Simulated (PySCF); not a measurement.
**C8H7F: a tour of settings**

Aim: see how C8H7F (`C=CC1=CC(=C)/C1=C/F`) answers to the choice of functional, basis, grid and SCF options.

The runs use PySCF 2.14.0, with density-fitted response routines of our own; the level of theory stands in each step. All values are computed, except where a source is named. Atoms count from 0, in the outputs and in this text.

### Step 1. The molecule as given

16 atoms, charge 0, multiplicity 1; geometry from: GFN2-xTB.

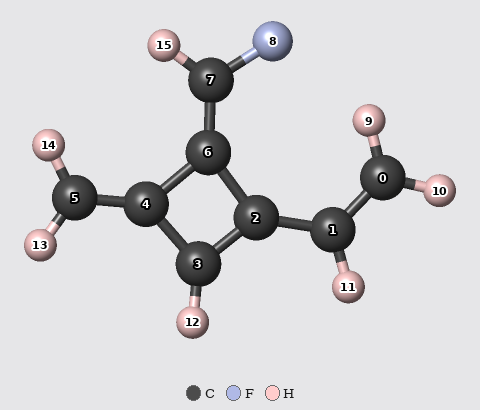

As it starts; carbon dark grey, fluorine light blue, hydrogen pink, atoms numbered; sticks join atoms by distance.

### Step 2. NMR shieldings: PBE0/pcSseg-1

The job: settings as JSON, then the geometry in Å.

```
{"job": {"kind": "nmr", "xc": "PBE0", "basis": "pcSseg-1"}, "charge": 0, "multiplicity": 1}
C      2.550505     1.211785    -0.012772
C      2.062420     0.001336    -0.279134
C      0.683050    -0.370261    -0.194207
C      0.022303    -1.544481    -0.427053
C     -1.280954    -0.971701    -0.094876
C     -2.534070    -1.396273    -0.044119
C     -0.581432     0.321153     0.166095
C     -1.036535     1.498967     0.551942
F     -0.261430     2.583568     0.746003
H      1.921151     2.026256     0.296683
H      3.602581     1.422770    -0.097630
H      2.724053    -0.799465    -0.589124
H      0.327780    -2.525789    -0.736519
H     -2.788139    -2.413495    -0.289269
H     -3.341613    -0.745429     0.242181
H     -2.077268     1.710003     0.750389
```

Method: GIAO PBE0/pcSseg-1 NMR shielding, non-relativistic, gas phase.

The run is started by

```console
> OMP_NUM_THREADS=1 python probes_run.py task.json out
```

One launch serves the whole session: the jobs run in the order shown.

The log of the run:

```text
coarse grid: 14120 points
cycle   1  E = -408.1545257138  dE =  1.546e+00  |g| = 4.971e-01  |ddm| = 4.189e+00
cycle   2  E = -408.1394895594  dE =  1.504e-02  |g| = 6.007e-01  |ddm| = 1.088e+00
cycle   3  E = -408.2071966958  dE = -6.771e-02  |g| = 8.645e-02  |ddm| = 5.715e-01
cycle   4  E = -408.2085993932  dE = -1.403e-03  |g| = 3.692e-02  |ddm| = 1.014e-01
cycle   5  E = -408.2088686884  dE = -2.693e-04  |g| = 1.877e-02  |ddm| = 4.877e-02
cycle   6  E = -408.2089597383  dE = -9.105e-05  |g| = 3.850e-03  |ddm| = 2.142e-02
cycle   7  E = -408.2089629649  dE = -3.227e-06  |g| = 1.607e-03  |ddm| = 4.614e-03
final grid: 138872 points
cycle   8  E = -408.2704835794  dE = -3.702e-05  |g| = 8.355e-03  |ddm| = 6.503e-02
cycle   9  E = -408.2704648513  dE =  1.873e-05  |g| = 1.239e-02  |ddm| = 2.226e-02
cycle  10  E = -408.2705000800  dE = -3.523e-05  |g| = 2.739e-03  |ddm| = 1.381e-02
cycle  11  E = -408.2705018428  dE = -1.763e-06  |g| = 5.004e-04  |ddm| = 2.332e-03
cycle  12  E = -408.2705018974  dE = -5.461e-08  |g| = 1.500e-04  |ddm| = 5.885e-04
cycle  13  E = -408.2705019017  dE = -4.287e-09  |g| = 6.163e-05  |ddm| = 1.787e-04
cycle  14  E = -408.2705019027  dE = -9.885e-10  |g| = 1.371e-05  |ddm| = 7.705e-05
converged SCF energy = -408.2705019027

GIAO shielding tensors (ppm)
atom      isotropic    diamagn.    paramagn.     s11        s22        s33       span
  0 C       54.115     255.997    -201.882    -54.561     49.949    166.958    221.519
  1 C       52.225     252.504    -200.279    -61.957     58.810    159.822    221.779
  2 C       26.208     252.782    -226.574    -77.307     22.599    133.332    210.639
  3 C       39.881     248.904    -209.023    -42.658     23.498    138.802    181.461
  4 C       36.123     259.393    -223.270    -75.876     40.625    143.620    219.496
  5 C       86.196     254.968    -168.772     -2.718     88.569    172.738    175.455
  6 C       58.563     256.124    -197.561    -29.930     70.352    135.268    165.198
  7 C       43.418     249.323    -205.904    -23.665     69.555     84.365    108.030
  8 F      316.467     474.006    -157.539    239.787    306.194    403.420    163.633
  9 H       25.201      32.893      -7.691     22.690     24.553     28.360      5.670
 10 H       25.809      27.740      -1.931     23.906     25.051     28.470      4.564
 11 H       24.942      29.968      -5.026     23.220     23.672     27.934      4.714
 12 H       24.917      34.069      -9.152     23.846     24.384     26.520      2.674
 13 H       26.687      29.127      -2.440     24.839     25.127     30.094      5.255
 14 H       26.811      31.004      -4.193     25.007     25.175     30.251      5.243
 15 H       24.753      30.659      -5.906     21.390     24.932     27.938      6.548
```

Run time: 28 s. Hardware: 1 thread of Intel Xeon 6975P-C, shared host; peak memory 0.83 GiB.

The references, computed at this level on geometries of the same kind, shield at (ppm): 1H TMS 31.72, 13C TMS 186.9, 19F CFCl3 170.9. Their shielding less the atom's gives the shift. The references are single molecules in the gas phase, so shifts against H2O, NH3, PH3, H3PO4 or CFCl3 are not on the usual liquid scales and can be off by tens of ppm.

```tsv
atoms	environment	σ (ppm)	δ (ppm)	δ scaled to CDCl3
C2	fully substituted alkene carbon	26.2	160.7	154.9
C4	fully substituted alkene carbon	36.1	150.8	145.3
C3	alkene CH	39.9	147.0	141.6
C7	alkene CH	43.4	143.5	138.1
C1	alkene CH	52.2	134.7	129.6
C0	terminal =CH2 carbon	54.1	132.8	127.7
C6	fully substituted alkene carbon	58.6	128.4	123.4
C5	terminal =CH2 carbon	86.2	100.7	96.4
H15	hydrogen on an alkene CH	24.75	6.96	6.67
H12	hydrogen on an alkene CH	24.92	6.80	6.52
H11	hydrogen on an alkene CH	24.94	6.78	6.49
H9	hydrogen on a terminal =CH2 carbon	25.20	6.52	6.25
H10	hydrogen on a terminal =CH2 carbon	25.81	5.91	5.68
H13	hydrogen on a terminal =CH2 carbon	26.69	5.03	4.85
H14	hydrogen on a terminal =CH2 carbon	26.81	4.91	4.73
F8	vinylic fluorine	316.5	-145.5	–
```

The scaled column applies a straight-line fit of computed shieldings to shifts measured in CDCl3, and one for carbons that bear F (root-mean-square error 0.16 ppm for H, 1.9 ppm for C).

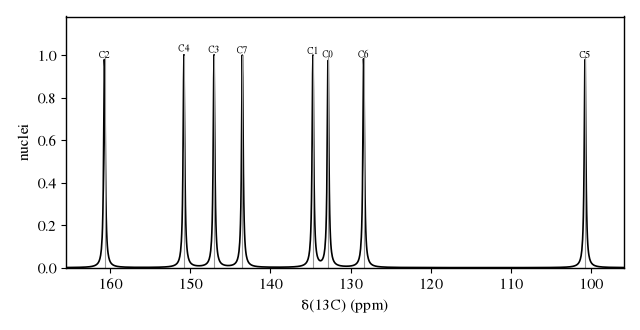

13C lines at the computed shifts, without couplings. Lines are broadened to a width of 0.24 ppm (Lorentzian).

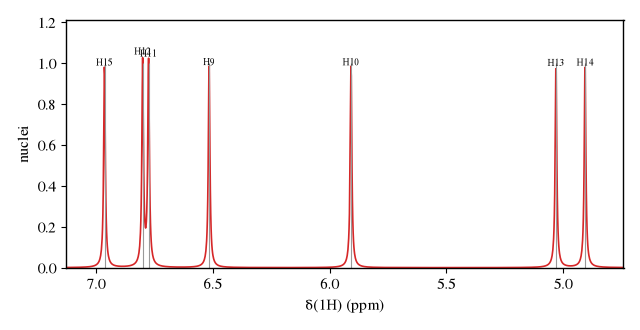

1H lines at the computed shifts, without couplings. Lines are broadened to a width of 0.01 ppm (Lorentzian).

Charges from the same density, by scheme (e):

```tsv
atoms	Mulliken	IAO	Hirshfeld	ESP fit
C0	-0.10	-0.29	-0.08	-0.29
C1	-0.15	-0.16	-0.05	-0.22
C2	-0.07	0.02	0.01	0.22
C3	-0.02	-0.15	-0.04	-0.34
C4	-0.23	0.03	-0.01	0.23
C5	-0.02	-0.35	-0.12	-0.63
C6	-0.17	-0.06	-0.04	-0.17
C7	0.32	0.12	0.03	0.03
F8	-0.28	-0.27	-0.07	-0.15
```

ESP fit charges:

C0 -0.29; C1 -0.22; C2 0.22; C3 -0.34; C4 0.23; C5 -0.63; C6 -0.17; C7 0.03; F8 -0.15; H9 0.18; H10 0.15; H11 0.16; H12 0.21; H13 0.25; H14 0.22; H15 0.15

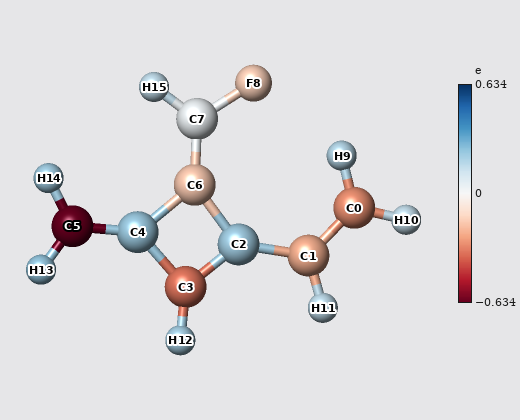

ESP fit charges, as colours on the atoms.

Mayer bond orders: C0–C1 1.90, C1–C2 1.13, C2–C3 1.53, C3–C4 1.04, C4–C5 1.95, C4–C6 0.96, C6–C7 1.82, C7–F8 0.90, C6–C2 1.00.

Ring of atoms C2, C3, C4, C6: NICS(0) 2.1, NICS(1) -3.0, NICS(1)zz 2.2 ppm (means of both faces).

Orbitals, density, ELF and potential are computed afterwards from the orbital file.

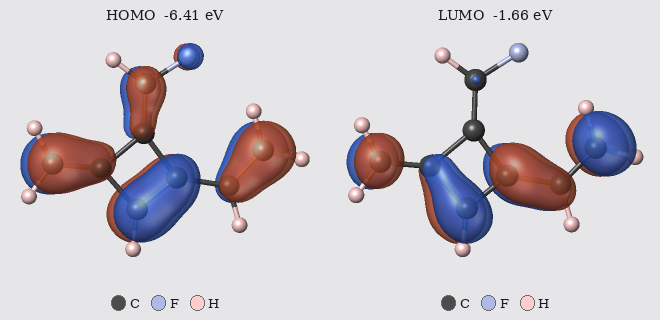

PBE0/pcSseg-1 orbitals near the gap, drawn at the value that encloses 70 % of each; the two colours are the two signs.

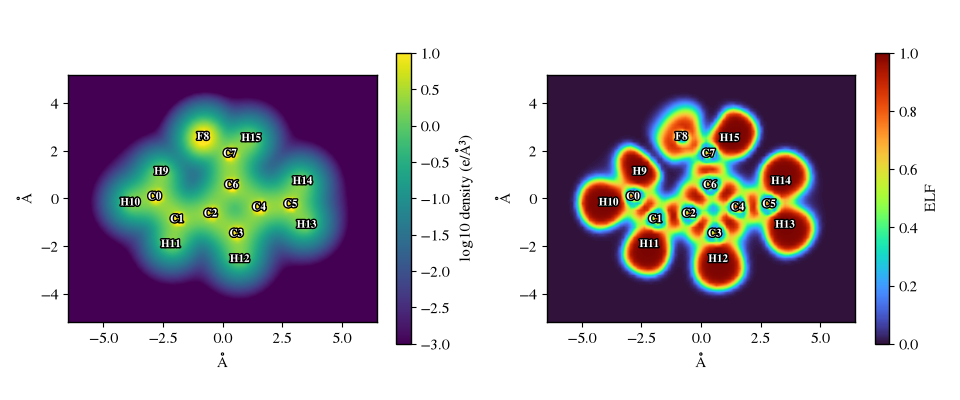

Density (left) and ELF (right) in a plane through or near 16 of the atoms.

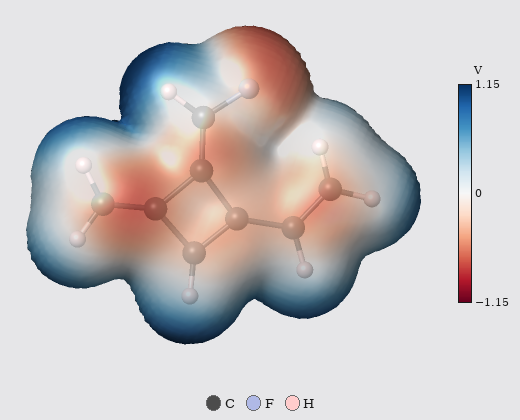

Electrostatic potential on the surface of density 0.002 e/bohr³; red is low, blue high. It runs from -0.70 V near F8 to 1.15 V near H15.

### Step 3. TDDFT and polarisability: PBE0/def2-SVPD

Same as in step 2 but for these lines:

```diff
@@ -1,2 +1,2 @@
-{"job": {"kind": "nmr", "xc": "PBE0", "basis": "pcSseg-1"}, "charge": 0, "multiplicity": 1}
+{"job": {"kind": "uv", "xc": "PBE0", "basis": "def2-SVPD", "nstates": 6, "ntriplets": 2}, "charge": 0, "multiplicity": 1}
 C      2.550505     1.211785    -0.012772
```

With the program's defaults for keys left out, this is: TDDFT PBE0/def2-SVPD, vertical, gas phase, core orbitals frozen in the response.

The log of the run:

```text
coarse grid: 14120 points
cycle   1  E = -407.9263276698  dE =  1.464e+00  |g| = 4.650e-01  |ddm| = 1.349e+01
cycle   2  E = -407.9113104098  dE =  1.502e-02  |g| = 5.598e-01  |ddm| = 3.742e+00
cycle   3  E = -407.9751464176  dE = -6.384e-02  |g| = 8.409e-02  |ddm| = 1.153e+00
cycle   4  E = -407.9764701827  dE = -1.324e-03  |g| = 3.855e-02  |ddm| = 3.245e-01
cycle   5  E = -407.9767857122  dE = -3.155e-04  |g| = 1.847e-02  |ddm| = 1.570e-01
cycle   6  E = -407.9768756784  dE = -8.997e-05  |g| = 3.860e-03  |ddm| = 5.026e-02
cycle   7  E = -407.9768790629  dE = -3.384e-06  |g| = 1.536e-03  |ddm| = 1.243e-02
final grid: 138872 points
cycle   8  E = -408.0382004240  dE = -3.587e-05  |g| = 8.160e-03  |ddm| = 3.409e-01
cycle   9  E = -408.0381818323  dE =  1.859e-05  |g| = 1.215e-02  |ddm| = 6.714e-02
cycle  10  E = -408.0382163971  dE = -3.456e-05  |g| = 2.548e-03  |ddm| = 3.527e-02
cycle  11  E = -408.0382179708  dE = -1.574e-06  |g| = 4.673e-04  |ddm| = 5.615e-03
cycle  12  E = -408.0382180197  dE = -4.882e-08  |g| = 1.372e-04  |ddm| = 1.271e-03
cycle  13  E = -408.0382180236  dE = -3.900e-09  |g| = 5.901e-05  |ddm| = 5.669e-04
cycle  14  E = -408.0382180245  dE = -9.240e-10  |g| = 1.584e-05  |ddm| = 1.745e-04
converged SCF energy = -408.0382180245

Static polarisability (au): isotropic 107.075, principal 55.677 103.935 161.614

Singlet excitations
state   eV       nm        f      main configurations
  1   4.2437    292.2   0.12406   H->L 0.50, H-1->L 0.44
  2   4.5679    271.4   0.27268   H->L 0.40, H-1->L 0.37, H->L+1 0.19
  3   5.2902    234.4   0.38019   H->L+1 0.69, H-1->L 0.17
  4   6.1295    202.3   0.03654   H-2->L 0.67, H->L+3 0.27
  5   6.2795    197.4   0.01293   H->L+2 0.96
  6   6.2855    197.3   0.42653   H-1->L+1 0.83

Triplet excitations (Tamm-Dancoff, eV): 2.4280 3.5277
```

Wall time 33 s (1 thread of Intel Xeon 6975P-C, shared host); peak memory 0.93 GiB.

The orbitals next to the gap, with their largest atomic shares:

```tsv
orbital	eV	atoms
HOMO−3	-9.84	C6 18 %, C4 18 %, C5 15 %
HOMO−2	-8.78	C1 30 %, C0 23 %, C2 11 %
HOMO−1	-7.15	C6 24 %, C7 23 %, C5 15 %
HOMO	-6.44	C3 19 %, C5 15 %, C2 14 %
LUMO	-1.70	C0 21 %, C3 18 %, C2 17 %
LUMO+1	-0.42	C7 26 %, C6 17 %, C3 13 %
LUMO+2	0.88	C7 17 %, C5 14 %, C3 9 %
```

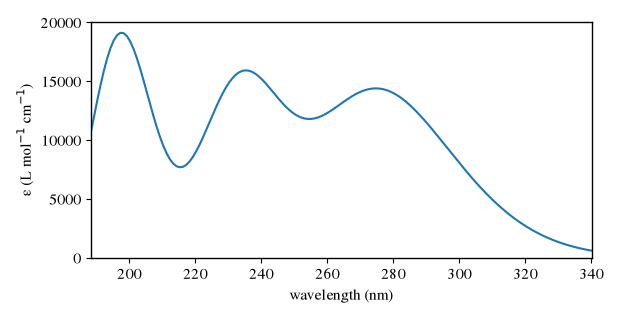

Absorption spectrum: each of the 6 states is a Gaussian band of 0.4 eV half-width at 1/e. Beyond the last state computed it falls off for lack of states.

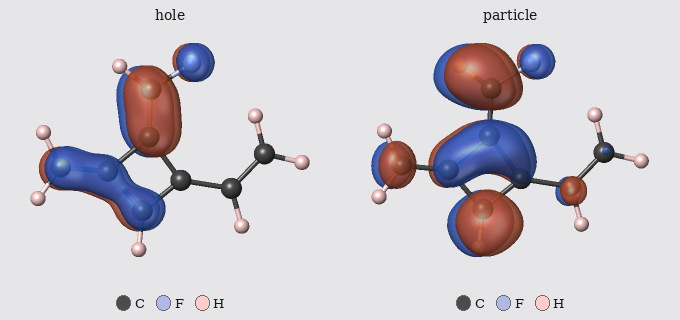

Leading natural transition orbitals of singlet state 6: the electron leaves the hole (left) for the particle orbital (right).

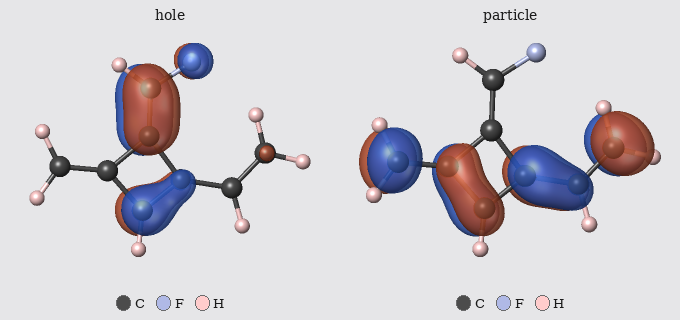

Leading natural transition orbitals of singlet state 1: the electron leaves the hole (left) for the particle orbital (right).

Ground-state properties from the same run:

```tsv
property	computed
dipole moment (D)	1.19
polarisability (Å³)	15.87
HOMO–LUMO gap (eV)	4.74
−ε(HOMO) (eV)	6.44
```

[end of part 1 of 2]
